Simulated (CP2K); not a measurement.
# The C K edge of morpholine in the gas phase

The C K edge of one free molecule of morpholine (C₄H₉NO), computed by linear-response time-dependent DFT in CP2K (PBE with 45 % exact exchange, aug-cc-pVDZ basis) at a relaxed geometry; the core level is corrected by the GW2X method. Each line is drawn as a Gaussian of 0.4 eV full width. Dashed lines mark the ionisation thresholds.

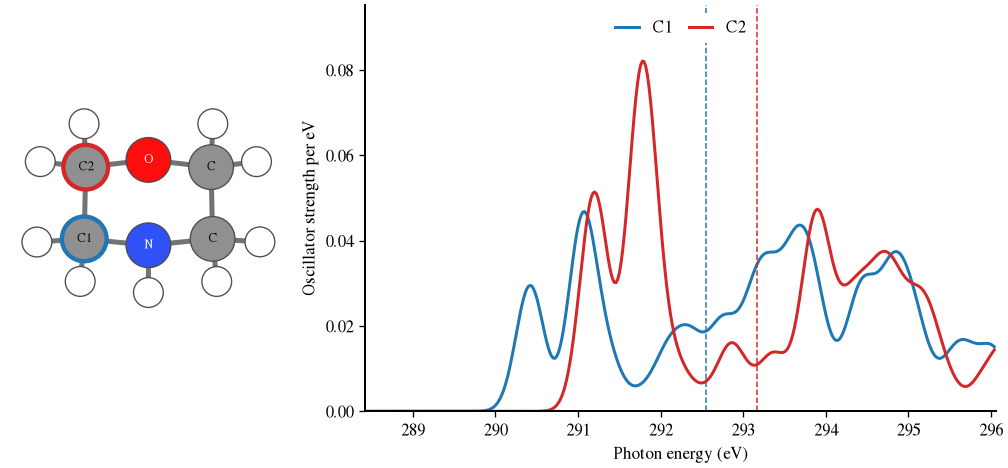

## Exercises

1. Which C atom has its first maximum at the lowest photon energy?
2. How far apart are the first maxima of C1 and C2?

## Answers

1. C1 (bonded to C, N and two H), at 290.4 eV.
2. 0.8 eV.

The level of C2 is the deepest: its ionisation energy, 293.2 eV, exceeds that of C1 by 0.6 eV. C1 and C2 stand for several atoms each with the same bonds; the curves are for one atom. C 1s lines computed in this way lie anywhere from about right to 2.5 eV too high, depending on the molecule; vibrations are left out. Past the threshold the finite basis replaces the continuum by separate lines, which shouldn't be read one by one.

Measured cost: 37 s on 2 threads of Arm Neoverse V2, shared host (CP2K, core-level spectrum, PBEh(45%), all-electron, C4H9NO, 15 atoms, basis aug-cc-pVDZ).
